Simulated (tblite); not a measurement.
# C₃H₉FS₃Si₂: frequency calculation

The run: frequency calculation of C₃H₉FS₃Si₂. Method and program: GFN2-xTB harmonic vibrations, gas phase (tblite 0.8.0).

It belongs to a series of runs on one base structure; here: H on C replaced by SSiH3.

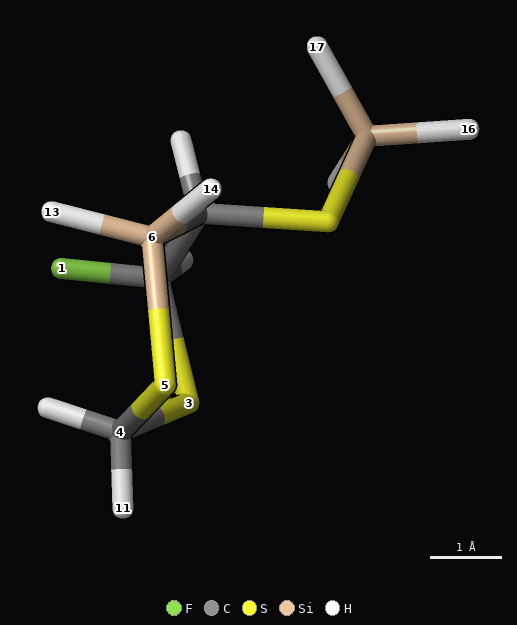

**Figure 1.** The input geometry (stick view, seen at a tilt; atoms are numbered from 1 in the order of the input).

**The input**
```
{"job": {"kind": "ir", "xc": "GFN2-xTB", "basis": "xTB"}, "charge": 0, "multiplicity": 1}
F     -1.096157    -1.354049    -1.152852
C     -0.294716    -1.070945    -0.071196
S     -1.268934    -1.236542     1.465366
C     -2.684606    -0.183572     1.065401
S     -2.365350     1.615126     1.077343
Si    -0.935724     1.700034    -0.511094
C      0.340580     0.288216    -0.282012
S      1.442461     0.700980     1.115019
Si     3.202210    -0.440880     0.658878
H      0.452089    -1.871424    -0.008949
H     -3.420168    -0.372284     1.842922
H     -3.074960    -0.476796     0.093952
H     -1.614830     1.452796    -1.781763
H     -0.262725     2.973914    -0.372311
H      0.958250     0.226422    -1.181220
H      4.159705     0.051619     1.627960
H      3.538585    -0.132159    -0.727586
H      2.915533    -1.864140     0.804565
```

The first line tells a small driver script what to run in tblite; the rest is the geometry in Å.

Run as:
```bash
OMP_NUM_THREADS=1 python <driver script> task.json out
```

**What the program printed**
```
mode    cm-1     km/mol
  1      -9.4      2.22
  2      52.6      0.15
  3      76.8      0.76
  4     100.5      1.12
  5     125.0      1.93
  6     140.1      4.69
  7     158.0      0.13
  8     197.2      7.40
  9     236.4     15.69
 10     281.4      5.84
 11     338.3      6.65
 12     391.0      0.40
 13     471.9     55.08
 14     500.2     41.85
 15     510.5     63.05
 16     532.3     46.76
 17     538.5      5.94
 18     562.5     40.78
 19     581.1      2.79
 20     614.2      8.21
 21     645.6     46.79
 22     682.7    107.98
 23     701.1     26.70
 24     722.5    152.11
 25     733.0    235.50
 26     744.4    305.81
 27     770.4    313.30
 28     787.9    216.52
 29     813.2     13.97
 30     822.9     48.31
 31     981.5     89.18
 32    1061.6     21.15
 33    1091.0      9.73
 34    1130.3     28.61
 35    1163.1      4.95
 36    1173.9     32.51
 37    1241.7     20.26
 38    1263.9      5.94
 39    1386.9      3.31
 40    2285.1    224.94
 41    2290.1    275.25
 42    2305.2    130.00
 43    2399.8    184.52
 44    2416.2    187.25
 45    2922.1     18.83
 46    2926.7     20.93
 47    2993.8      0.18
 48    3030.0      1.25
```

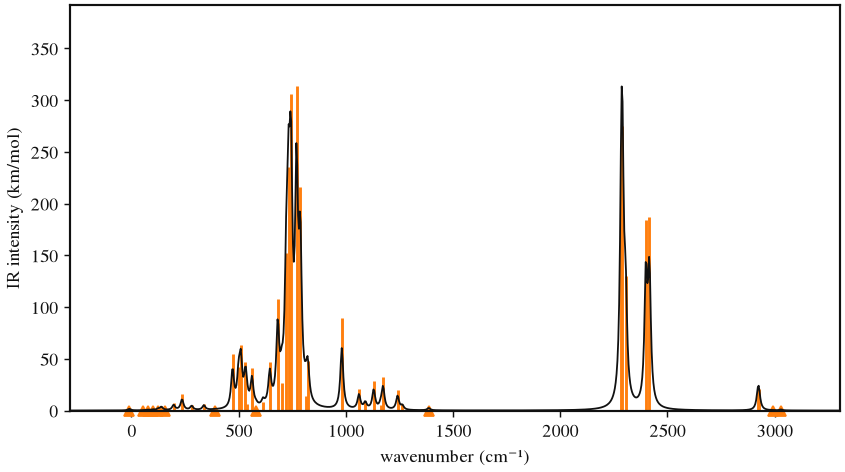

**Figure 2.** Harmonic infrared spectrum, unscaled: sticks (degenerate modes added up, dark ones marked on the axis) with a Lorentzian envelope of 16 cm⁻¹ full width, scaled to the tallest stick; imaginary modes are drawn at negative wavenumbers. 48 modes from 9i to 3030 cm⁻¹, 1 imaginary beyond 8i (9i cm⁻¹): not a clean minimum; so soft a mode can be a shallow saddle, an incomplete relaxation or noise of the force constants. The strongest line is at 770 cm⁻¹ (313 km/mol).

**Key numbers**

- outcome: converged
- total energy: −788.7304 eV
- zero-point energy: 68.4700 kcal/mol
- hardware: 1 CPU thread, shared host
- wall time: 2 s
- peak memory: 0.18 GiB

Hardware used: one thread of Arm Neoverse N1. The machine was shared with other jobs.
